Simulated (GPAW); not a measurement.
# Eigenchannels: C₇ chain between two Ta chains

The transmission of a C₇ chain between two Ta chains is taken apart here into eigenchannels, independent ways through the junction (LDA in GPAW, DZP basis). They are numbered by size at each energy, so that one number can stand for different waves at different energies. The atoms stand where they were built, without relaxation. Spin–orbit coupling is left out. Both spins are treated alike.

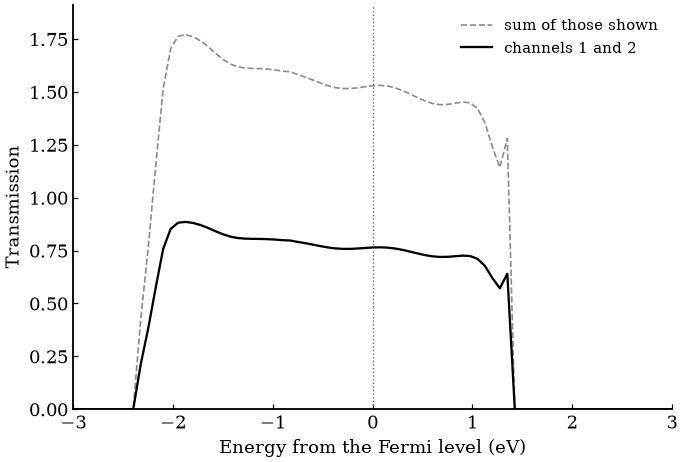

At the Fermi level channel 1, channel 2 and channel 3 pass 0.76, 0.76 and 0.00 of an electron wave for each spin. In this window channel 2 passes more than a tenth only between −2.33 and 1.35 eV. The leads are straight, evenly spaced chains, which a free chain of such atoms needn't be.

Values given without a source come from calculations.

Run time: 3.9 min on 1 thread of Arm Neoverse V2, shared host (GPAW, transmission, LDA, LCAO, Ta2C, 21 atoms, k-mesh 1×1×2, basis dzp, transverse mesh 1×1).
